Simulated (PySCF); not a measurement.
**BClF2: molecular dynamics (part 3 of 3)**

Continued. System: BClF2, SMILES FB(F)Cl. Method: APF/cc-pwCVDZ, RKS (PySCF 2.14.0). The geometry comes from this level: PBE0-D4/def2-TZVP.

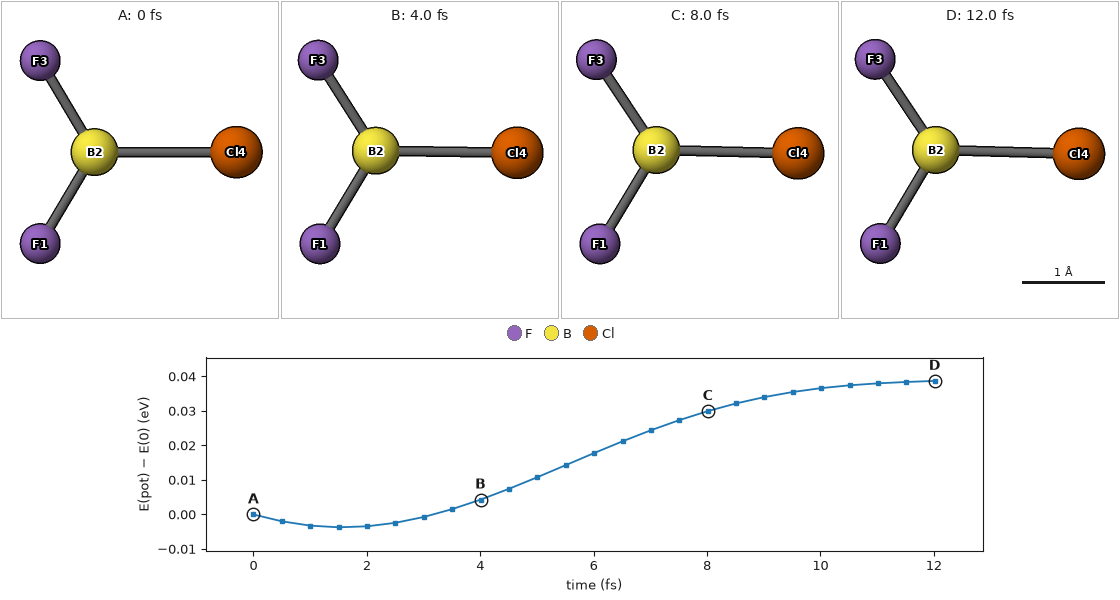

**Figure 1.** Frames of the molecular dynamics (ball-and-stick, seen on its broad side) above the curves, on which the letters mark them. The trajectory kept here has 25 frames over 12.017 fs. The potential energy ends 0.039 eV above its first value. After an unweighted best fit of the last frame on the first, the root-mean-square displacement is 0.04 Å.

The run was set up as follows.

Input file (job.py)
```python
import numpy
from pyscf import gto, scf, dft
from pyscf import md
from rdkit import Chem

rd = Chem.MolFromMolFile('mol.sdf', removeHs=False, sanitize=False)
xyz = rd.GetConformer().GetPositions()
geom = [(a.GetSymbol(), tuple(x)) for a, x in zip(rd.GetAtoms(), xyz)]
for s, x in geom:
    print('%-2s %12.6f %12.6f %12.6f' % (s, *x))

mol = gto.M(
    atom=geom,
    spin=0,
    max_memory=1860,
    basis='cc-pwcvdz',
    verbose=3,
    charge=0,
)

myscf = dft.RKS(mol)
myscf.xc = 'apf'
myscf.DIIS = scf.ADIIS
veloc = md.distributions.MaxwellBoltzmannVelocity(mol, T=200, rng=numpy.random.default_rng(37))
frames = []
dyn = md.integrators.NVTBerendson(myscf.nuc_grad_method().as_scanner(), dt=20.7, steps=25, veloc=veloc, T=200, taut=500, incore_anyway=True, frames=frames)
dyn.run()
print('time (au)  E_pot  E_kin  E_tot')
for f in frames:
    print('%8.1f %15.8f %12.8f %15.8f' % (f.time, f.epot, f.ekin, f.etot))
```

File mol.sdf
```

     RDKit          3D

  4  3  0  0  0  0  0  0  0  0999 V2000
   -0.1737   -1.2543   -0.5463 F   0  0  0  0  0  0  0  0  0  0  0  0
   -0.0671   -0.0413   -0.0620 B   0  0  0  0  0  0  0  0  0  0  0  0
   -1.0116    0.8301   -0.3177 F   0  0  0  0  0  0  0  0  0  0  0  0
    1.3079    0.4053    0.9057 Cl  0  0  0  0  0  0  0  0  0  0  0  0
  2  1  1  0
  3  2  1  0
  4  2  1  0
M  END
$$$$
```

Run as:
```bash
OMP_NUM_THREADS=1 python job.py
```

Results in brief

- outcome: finished
- trajectory: 25 frames kept, 12.017 fs
- basis functions (step not recorded): 81
- hardware: 1 thread of Arm Neoverse V2, 24 GiB of memory available, shared host
- wall time: 2.8 min
- peak memory: 0.77 GiB

Settings noted for this run: tied set to false; solver set to ADIIS (from DIIS). So short a trajectory is not equilibrated.
